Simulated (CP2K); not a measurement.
# C3H5N (propanenitrile): PM6

Aim: the energy difference between two shapes of C3H5N (propanenitrile) at PM6, from 2 runs. 

The results are computed with CP2K 2026.2.

2 further runs of the same task are left out: 1 that didn't finish, 1 set aside as unsound or not needed.

## 1. Starting point

C3H5N has 9 atoms, charge 0, and is taken as a singlet. SMILES: `CCC#N`. The coordinates come from a GFN2-xTB relaxation.

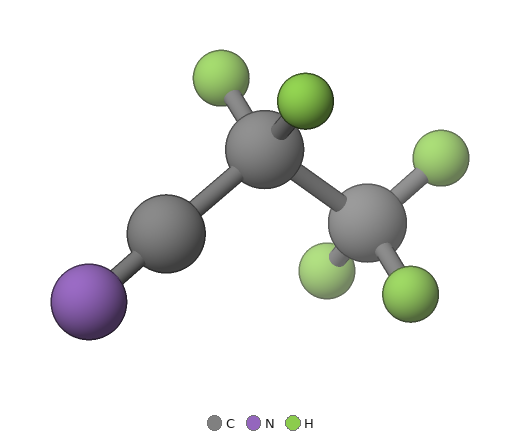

The structure, seen from a chosen angle (carbon grey, nitrogen purple, hydrogen green).

## 2. Energy and forces at PM6

Contents of molecule.xyz:

```xyz
9

C     -0.401790     0.821770    -0.437120
C     -0.122220    -0.323800     0.538590
C      0.968390    -1.141820     0.071220
N      1.835150    -1.781020    -0.311740
H     -0.667770     0.431200    -1.416860
H     -1.224660     1.429560    -0.068380
H      0.477420     1.452930    -0.545560
H     -1.006470    -0.958690     0.645420
H      0.141940     0.069870     1.524420
```

Contents of qs.inp:

```
&FORCE_EVAL
  METHOD QS
  &DFT
    CHARGE 0
    MULTIPLICITY 1
    # Quickstep
    &QS
      METHOD PM6
      EPS_DEFAULT 1.0E-10
      &SE
        &COULOMB
          CUTOFF [angstrom] 50
          RC_RANGE [angstrom] 0
        &END COULOMB
        &EXCHANGE
          CUTOFF [angstrom] 50
          RC_RANGE [angstrom] 0
        &END EXCHANGE
      &END SE
    &END QS
    # cluster boundary conditions
    &POISSON
      PERIODIC NONE
      POISSON_SOLVER ANALYTIC
    &END POISSON
    # SCF settings
    &SCF
      SCF_GUESS ATOMIC
      EPS_SCF 1.0E-06
      MAX_SCF 150
      ADDED_MOS 2
      &DIAGONALIZATION
        ALGORITHM STANDARD
      &END DIAGONALIZATION
      &MIXING
        METHOD DIRECT_P_MIXING
        ALPHA 0.4
      &END MIXING
    &END SCF
    # extra output
    &PRINT
      &MOMENTS
        PERIODIC F
        REFERENCE COM
        MAX_MOMENT 1
      &END MOMENTS
      &MO ON
        ENERGIES T
        OCCUPATION_NUMBERS T
        NDIGITS 6
        &EACH
          QS_SCF 0
        &END EACH
        ADD_LAST NUMERIC
      &END MO
      &HIRSHFELD OFF
      &END HIRSHFELD
    &END PRINT
  &END DFT
  # structure
  &SUBSYS
    # vacuum box
    &CELL
      ABC [angstrom] 13.1 13.2 12.9
      PERIODIC NONE
    &END CELL
    &TOPOLOGY
      COORD_FILE_NAME molecule.xyz
      COORD_FILE_FORMAT XYZ
      &CENTER_COORDINATES
      &END CENTER_COORDINATES
    &END TOPOLOGY
  &END SUBSYS
  &PRINT
    &FORCES ON
    &END FORCES
  &END PRINT
&END FORCE_EVAL
&GLOBAL
  PROJECT_NAME qs
  RUN_TYPE ENERGY_FORCE
  PRINT_LEVEL MEDIUM
&END GLOBAL
```

The run is started by

```bash
OMP_NUM_THREADS=1 cp2k.psmp -i qs.inp -o qs.out
```

Output:

```text
CP2K| version string:                                       CP2K version 2026.2
[...]
 GLOBAL| Method name                                                        CP2K
[...]
 GLOBAL| Run type                                                   ENERGY_FORCE
[...]
                             - Atoms:                                          9
[...]
                             - Spherical basis functions:                     21
[...]
 Number of electrons:                                                         22
[...]
     1 P_Mix/Diag. 0.40E+00    0.0     0.76327767       -16.0703557179 -1.61E+01
[...]
    16 DIIS/Diag.  0.16E-06    0.0     0.00000054       -22.5816327032 -1.12E-11
  *** SCF run converged in    16 steps ***
  Core-core repulsion energy [eV]:                           1325.83491402327263
  Core Hamiltonian energy [eV]:                              -976.18897162900930
  Two-electron integral energy [eV]:                        -1928.24683597947774
  Electronic energy [eV]:                                   -1940.31238961874806
  Total energy [eV]:                                         -614.47747559547543
  Atomic reference energy [eV]:                               615.21937335019106
  Heat of formation [kcal/mol]:                                17.10857001450611
[...]
 SE_DIPOLE| Moment [Debye]          2.76545726      -2.18030957      -1.05915075
 SE_DIPOLE| Derivative [a.u.]       0.00000000       0.00000000       0.00000000
 ENERGY| Total FORCE_EVAL ( QS ) energy [hartree]            -22.581632703234746
 FORCES| Atomic forces [hartree/bohr]
 FORCES|   Atom     x               y               z               |f|
 FORCES|      1  4.68170555E-04 -5.20174417E-03  5.46313723E-03   7.55798878E-03
 FORCES|      2 -1.77475716E-04  5.08468513E-03 -5.70355137E-03   7.64303727E-03
 FORCES|      3 -1.10843314E-02  9.61612267E-03  3.27743582E-03   1.50357508E-02
 FORCES|      4  2.52463455E-02 -1.91745465E-02 -1.05582349E-02   3.34143310E-02
 FORCES|      5 -1.67630511E-03  4.34231757E-04 -5.77265280E-03   6.02677994E-03
 FORCES|      6 -3.58528590E-03  4.19703185E-03 -2.06689859E-04   5.52377335E-03
 FORCES|      7  3.11299431E-03  4.71591708E-03 -2.12439897E-03   6.03685998E-03
 FORCES|      8 -1.13751830E-02 -4.51813610E-03  3.83776403E-03   1.28271889E-02
 FORCES|      9 -9.28929224E-04  4.84643830E-03  1.17871908E-02   1.27784483E-02
 FORCES| Sum     6.38378239E-16  3.74700271E-16 -3.88578059E-16
 FORCES| Total atomic force                                       8.36014340E-16
[...]
```

Run time: 0.4 s. Hardware: 1 thread of Arm Neoverse N1, shared host; peak memory 0.14 GiB.

## 3. The distorted shape

Contents of molecule.xyz:

```xyz
9

C     -0.280984     0.881343    -0.304924
C     -0.170485    -0.248950     0.606207
C      0.917255    -1.209409     0.063654
N      1.764974    -1.703592    -0.274373
H     -0.792853     0.424237    -1.509804
H     -1.194540     1.578968    -0.073905
H      0.462130     1.419243    -0.634722
H     -0.945608    -1.054558     0.603210
H      0.123640     0.031798     1.499002
```

Contents of job.inp:

```
&GLOBAL
  PROJECT_NAME job
  RUN_TYPE ENERGY_FORCE
  PRINT_LEVEL MEDIUM
&END GLOBAL

&FORCE_EVAL
  METHOD Quickstep
  &DFT
    &QS
      METHOD PM6
      EPS_DEFAULT 1.0E-10
      &SE
        &COULOMB
          CUTOFF [angstrom] 50
          RC_RANGE [angstrom] 0
        &END COULOMB
        &EXCHANGE
          CUTOFF [angstrom] 50
          RC_RANGE [angstrom] 0
        &END EXCHANGE
      &END SE
    &END QS
    &POISSON
      PERIODIC NONE
      POISSON_SOLVER ANALYTIC
    &END POISSON
    &SCF
      SCF_GUESS ATOMIC
      EPS_SCF 1.0E-06
      MAX_SCF 150
      ADDED_MOS 2
      &DIAGONALIZATION
        ALGORITHM STANDARD
      &END DIAGONALIZATION
      &MIXING
        METHOD DIRECT_P_MIXING
        ALPHA 0.4
      &END MIXING
    &END SCF
    &PRINT
      &MOMENTS
        PERIODIC F
        REFERENCE COM
        MAX_MOMENT 1
      &END MOMENTS
      &MO ON
        ENERGIES T
        OCCUPATION_NUMBERS T
        NDIGITS 6
        &EACH
          QS_SCF 0
        &END EACH
        ADD_LAST NUMERIC
      &END MO
      &HIRSHFELD OFF
      &END HIRSHFELD
    &END PRINT
  &END DFT
  &SUBSYS
    &CELL
      ABC 13 13.3 13
      PERIODIC NONE
    &END CELL
    &TOPOLOGY
      COORD_FILE_NAME molecule.xyz
      COORD_FILE_FORMAT XYZ
      &CENTER_COORDINATES
      &END CENTER_COORDINATES
    &END TOPOLOGY
  &END SUBSYS
  &PRINT
    &FORCES ON
    &END FORCES
  &END PRINT
&END FORCE_EVAL
```

The run is started by

```bash
OMP_NUM_THREADS=1 cp2k.psmp job.inp > job.out
```

Output:

```text
CP2K| version string:                                       CP2K version 2026.2
[...]
 GLOBAL| Method name                                                        CP2K
[...]
 GLOBAL| Run type                                                   ENERGY_FORCE
[...]
                             - Atoms:                                          9
[...]
                             - Spherical basis functions:                     21
[...]
 Number of electrons:                                                         22
[...]
     1 P_Mix/Diag. 0.40E+00    0.0     0.79851778       -15.9155598017 -1.59E+01
[...]
    16 DIIS/Diag.  0.16E-06    0.0     0.00000038       -22.4797416685 -4.11E-12
  *** SCF run converged in    16 steps ***
  Core-core repulsion energy [eV]:                           1337.56864230904694
  Core Hamiltonian energy [eV]:                              -976.97112288574851
  Two-electron integral energy [eV]:                        -1944.60479792237493
  Electronic energy [eV]:                                   -1949.27352184693586
  Total energy [eV]:                                         -611.70487953788904
  Atomic reference energy [eV]:                               615.21937335019106
  Heat of formation [kcal/mol]:                                81.04615908477449
[...]
 SE_DIPOLE| Moment [Debye]          3.00611978      -1.74481039      -0.32655851
 SE_DIPOLE| Derivative [a.u.]       0.00000000       0.00000000       0.00000000
 ENERGY| Total FORCE_EVAL ( QS ) energy [hartree]            -22.479741668504438
 FORCES| Atomic forces [hartree/bohr]
 FORCES|   Atom     x               y               z               |f|
 FORCES|      1 -1.31023833E-01 -1.62351863E-02 -9.11110043E-02   1.60412098E-01
 FORCES|      2  2.34524505E-02 -7.91761561E-02 -5.89068926E-02   1.01434231E-01
 FORCES|      3 -2.89351760E-01  2.09922869E-01  1.28731857E-01   3.79952554E-01
 FORCES|      4  2.94272849E-01 -1.86492643E-01 -1.22521018E-01   3.69306668E-01
 FORCES|      5  3.38652880E-02  2.60437196E-02  7.52809433E-02   8.65583820E-02
 FORCES|      6  2.79171902E-02 -1.76614293E-02  4.98813574E-05   3.30348011E-02
 FORCES|      7  5.03582659E-02  2.90506441E-02 -9.07850928E-03   5.88414326E-02
 FORCES|      8 -2.22846155E-02  1.72738140E-02  7.04623326E-03   2.90626588E-02
 FORCES|      9  1.27941654E-02  1.72743682E-02  7.05085094E-02   7.37125794E-02
 FORCES| Sum     9.40220124E-16 -2.77555756E-16  6.10622664E-16
 FORCES| Total atomic force                                       1.15495070E-15
[...]
```

Run time: 0.42 s. Hardware: 1 thread of Arm Neoverse N1, shared host; peak memory 0.14 GiB.

## 4. Results

Level: PM6.

| quantity | value |
| --- | --- |
| first shape: total energy | -22.58163 Eh |
| first shape: dipole moment | 3.68 D |
| first shape: HOMO energy | -12.44 eV |
| first shape: LUMO energy | 1.35 eV |
| first shape: HOMO–LUMO gap | 13.80 eV |
| first shape: heat of formation at this unrelaxed shape | 17.1 kcal/mol |
| first shape: largest force on an atom | 1.718 eV/Å |
| distorted shape: total energy | -22.47974 Eh |
| distorted shape: dipole moment | 3.49 D |
| distorted shape: HOMO energy | -11.51 eV |
| distorted shape: LUMO energy | 1.85 eV |
| distorted shape: HOMO–LUMO gap | 13.37 eV |
| distorted shape: heat of formation at this unrelaxed shape | 81.0 kcal/mol |
| distorted shape: largest force on an atom | 19.538 eV/Å |
| energy change with the atoms displaced | 2.773 eV |

With the atoms displaced the energy rises by 2.77 eV (268 kJ/mol). The first shape isn't relaxed at this level, so the change isn't measured from a minimum. The largest force (first shape) is 1.72 eV/Å: the shape isn't a stationary point for this species at this level.
